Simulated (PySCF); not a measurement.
NMR shielding calculation, with input and output: C₅H₂Cl₂F₈

System: C₅H₂Cl₂F₈, SMILES FC(F)(CCl)C(F)(F)[C@@](F)(Cl)C(F)(F)F.
Method: GIAO CAM-B3LYP/6-31G* NMR shielding, non-relativistic, gas phase (PySCF 2.14.0).

The geometry comes from this level: GFN2-xTB. Figures and captions count atoms from 1; the log counts them from 0 in places.

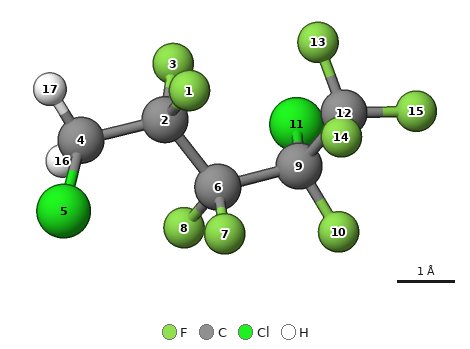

The structure as given in the input (ball-and-stick view, seen at a tilt; atoms are numbered from 1 in the order of the input). Bond lengths as drawn: C–C 1.53 to 1.56 Å, C–Cl 1.78 Å, C–F 1.33 to 1.36 Å and C–H 1.09 Å.

Input file
```
{"job": {"xc": "CAM-B3LYP", "basis": "6-31G*", "kind": "nmr", "pop": false}, "charge": 0, "multiplicity": 1}
F      0.556691     0.228259     1.637837
C      0.978641    -0.239235     0.446042
F      0.753047    -1.578080     0.471200
C      2.478613    -0.017592     0.264635
Cl     2.888037     1.712084     0.282576
C      0.096982     0.402067    -0.672455
F      0.051443     1.733209    -0.487455
F      0.698541     0.202959    -1.864786
C     -1.367450    -0.115337    -0.781891
F     -2.006821     0.708730    -1.650209
Cl    -1.413268    -1.768169    -1.433987
C     -2.179104    -0.082085     0.540963
F     -1.788162    -1.026518     1.388919
F     -2.072660     1.091781     1.155331
F     -3.465424    -0.285216     0.279551
H      2.796095    -0.450605    -0.684561
H      2.987799    -0.504224     1.098380
```

The first line tells a small driver script what to run in PySCF; the rest is the geometry in Å.

Machine: 1 CPU thread, shared host.

Command:
```bash
OMP_NUM_THREADS=1 python <driver script> task.json out
```

Log
```
coarse grid: 18608 points
cycle   1  E = -1910.0596907344  dE =  2.944e+00  |g| = 1.679e+00  |ddm| = 4.249e+00
cycle   2  E = -1909.5415344066  dE =  5.182e-01  |g| = 2.532e+00  |ddm| = 2.884e+00
cycle   3  E = -1910.5854805703  dE = -1.044e+00  |g| = 9.515e-02  |ddm| = 1.746e+00
cycle   4  E = -1910.5864935026  dE = -1.013e-03  |g| = 7.445e-02  |ddm| = 1.335e-01
cycle   5  E = -1910.5874525321  dE = -9.590e-04  |g| = 1.224e-02  |ddm| = 5.709e-02
cycle   6  E = -1910.5874804358  dE = -2.790e-05  |g| = 2.997e-03  |ddm| = 1.310e-02
cycle   7  E = -1910.5874825427  dE = -2.107e-06  |g| = 1.057e-03  |ddm| = 4.416e-03
final grid: 183112 points
cycle   8  E = -1910.5489247877  dE = -2.800e-05  |g| = 7.678e-03  |ddm| = 2.329e-02
cycle   9  E = -1910.5489192939  dE =  5.494e-06  |g| = 9.809e-03  |ddm| = 1.090e-02
cycle  10  E = -1910.5489344040  dE = -1.511e-05  |g| = 4.628e-04  |ddm| = 6.218e-03
cycle  11  E = -1910.5489344441  dE = -4.011e-08  |g| = 1.973e-04  |ddm| = 5.955e-04
cycle  12  E = -1910.5489344508  dE = -6.681e-09  |g| = 7.581e-05  |ddm| = 1.992e-04
cycle  13  E = -1910.5489344518  dE = -1.014e-09  |g| = 8.505e-06  |ddm| = 6.024e-05
cycle  14  E = -1910.5489344518  dE = -1.000e-11  |g| = 3.958e-06  |ddm| = 1.347e-05
```

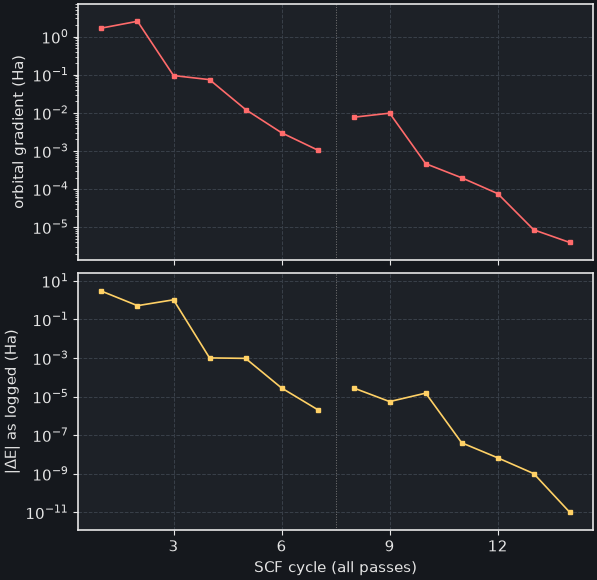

Convergence of the self-consistent field: orbital gradient and size of the energy change against the SCF cycle. The dotted line marks the change from a coarse to the final integration grid. The first 7 cycles use a coarse grid, the final grid takes over at cycle 8, and the field converges after 14 cycles in all.

```
converged SCF energy = -1910.5489344518

GIAO shielding tensors (ppm)
atom      isotropic    diamagn.    paramagn.     s11        s22        s33       span
  0 F      324.002     474.771    -150.769    247.323    341.666    383.016    135.693
  1 C       78.236     240.895    -162.659     64.328     82.285     88.094     23.766
  2 F      315.327     474.735    -159.408    243.572    341.428    360.981    117.409
  3 C      151.192     250.505     -99.313    127.759    151.767    174.049     46.290
  4 Cl     896.252    1144.753    -248.502    769.683    835.147   1083.925    314.242
  5 C       79.360     244.521    -165.160     66.948     79.949     91.184     24.235
  6 F      318.048     472.610    -154.561    243.854    339.603    370.688    126.834
  7 F      328.069     472.020    -143.951    244.536    362.648    377.024    132.488
  8 C       84.725     250.956    -166.231     57.798     92.087    104.289     46.491
  9 F      347.612     468.023    -120.411    299.449    338.742    404.644    105.196
 10 Cl     690.863    1146.338    -455.475    400.250    642.165   1030.175    629.926
 11 C       73.246     243.102    -169.857     64.040     74.626     81.071     17.031
 12 F      277.929     476.841    -198.912    214.819    277.607    341.360    126.541
 13 F      286.676     475.510    -188.834    220.292    291.517    348.217    127.926
 14 F      286.850     465.972    -179.122    221.569    280.366    358.615    137.046
 15 H       28.543      28.719      -0.176     24.172     28.367     33.089      8.916
 16 H       28.766      27.511       1.255     22.916     28.981     34.400     11.484
```

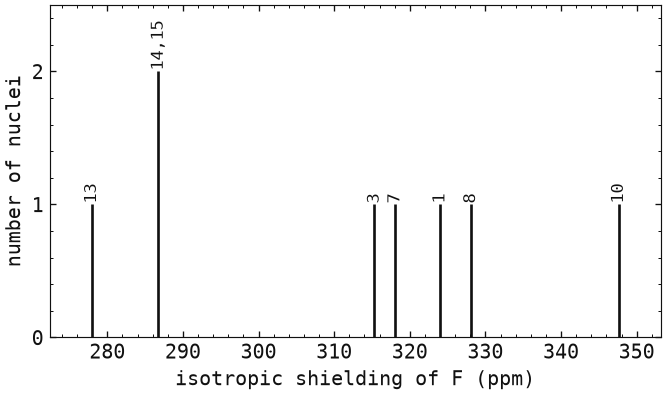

Isotropic shieldings of the fluorine nuclei in this fixed geometry, labelled by atom number; shielding grows to the right, so chemical shift grows to the left. The least shielded is F13 (277.9 ppm), the most shielded F10 (347.6 ppm).

Summary

| quantity | value |
| --- | --- |
| outcome | converged |
| total energy | −1910.548934 hartree |
| HOMO | −10.28 eV |
| LUMO | 0.93 eV |
| dipole moment | 2.13 D |
| isotropic shielding, F | 277.9 to 347.6 ppm |
| isotropic shielding, C | 73.2 to 151.2 ppm |
| isotropic shielding, Cl | 690.9 to 896.3 ppm |
| isotropic shielding, H | 28.5 to 28.8 ppm |
| wall time | 100 s |
| peak memory | 1.2 GiB |

Hardware: one thread of Arm Neoverse V1. The machine was shared with other jobs.
